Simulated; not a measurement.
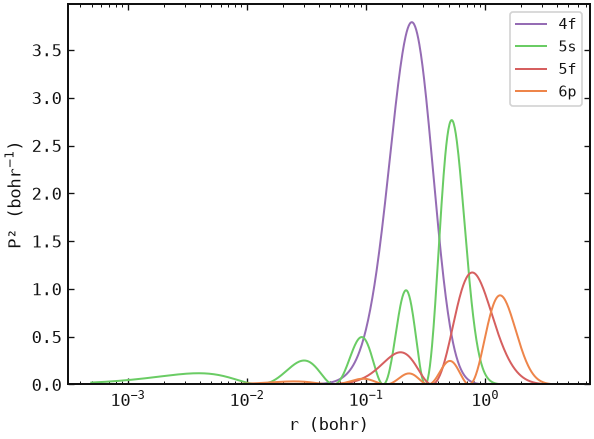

System: the No³⁺ ion, configuration [Rn] 5f13. Method: scalar-relativistic Kohn-Sham, SCAN, spin-unpolarised, spherical densities, finite nucleus; computed with the in-house radial solver.

```
Z 102
configuration [Rn] 5f13
relativity scalar-relativistic
functional scan,scan
spin unpolarised
nucleus finite rms 5.8989 fm
c 137.035999084
```

Launched within a batch that task.json describes:
```bash
python run_ks.py task.json out
```

The plot shows the radial probability densities P² of 5s, 5f, 6p and 4f.

Read the plot.

4f: outer maximum at 0.242 bohr, ⟨r⟩ = 0.295 bohr, 0 nodes, eigenvalue −655.6 eV; 5s: outer maximum at 0.524 bohr, ⟨r⟩ = 0.546 bohr, 4 nodes, eigenvalue −509.5 eV; 5f: outer maximum at 0.780 bohr, ⟨r⟩ = 1.01 bohr, 1 node, eigenvalue −36.9 eV; 6p: outer maximum at 1.34 bohr, ⟨r⟩ = 1.51 bohr, 4 nodes, eigenvalue −54.9 eV.

The run behind this needed 0.22 s of wall time on one thread of Arm Neoverse N1. The host was shared with other jobs, which can slow a run.
